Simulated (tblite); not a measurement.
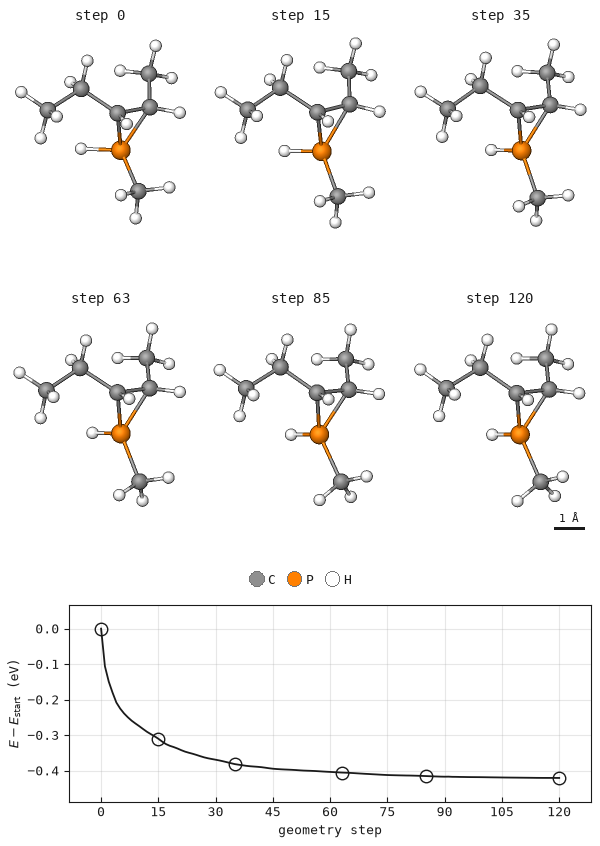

Frames of a relaxation of C6H14P (charge +1), marked on the history of the run. Style: ball-and-stick. Shown at a tilt.

Theory: tblite 0.8.0, GFN2-xTB geometry optimisation, gas phase. 

Describe the path.

The energy falls by 0.421 eV in 120 geometry steps. The largest move after the best rigid fit is that of an H atom, 1.00 Å. By element the largest moves are H 1.00 Å, P 0.38 Å, C 0.29 Å. Among the contacts that change: C–P 1.896 → 1.811 Å, H–P 1.416 → 1.372 Å, C–C 1.506 → 1.543 Å, C–C 1.480 → 1.510 Å. Among the angles between lasting bonds that change: C–P–C 97.4° → 122.3°, C–P–H 98.9° → 114.9°, C–P–C 108.9° → 121.6°. From step 0 to 15: an H atom moves most (0.21 Å), energy −0.310 eV. From step 15 to 35: an H atom moves most (0.28 Å), energy −0.071 eV. From step 35 to 63: H atoms move most (0.28 Å), energy −0.024 eV. From step 63 to 85: an H atom moves most (0.31 Å), energy −0.010 eV. From step 85 to 120: an H atom moves most (0.19 Å), energy −0.005 eV.

Time and hardware: the GFN2-xTB geometry optimisation behind this (21 atoms in its input) took 0.68 s of wall time on one thread of Arm Neoverse V2, with a peak memory of 0.18 GiB. The host was shared with other jobs, which can slow a run.
